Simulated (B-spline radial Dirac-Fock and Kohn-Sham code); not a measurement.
Neutral curium, configuration [Rn] 5f8 7s2, which is not the ground configuration. Computed with a radial B-spline solver: the impulse approximation on Dirac–Fock orbitals (average of configuration). Open shells are averaged over j.

Predict the main features of the following plot. Compton profiles of the subshells 5f5/2, 6p1/2, 6p3/2 and 7s1/2, per electron.

5f5/2: J(0) = 0.167, half width 2.7 a.u., ⟨p⟩ = 4.17 a.u.; 6p1/2: J(0) = 0.360, half width 1.2 a.u., ⟨p⟩ = 2.41 a.u.; 6p3/2: J(0) = 0.431, half width 1.0 a.u., ⟨p⟩ = 1.98 a.u.; 7s1/2: J(0) = 1.95, half width 0.22 a.u., ⟨p⟩ = 0.542 a.u. Of these the tallest at pz = 0 is 7s1/2.

The computed plot:

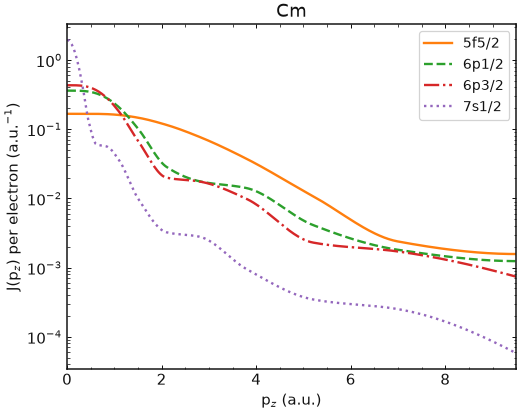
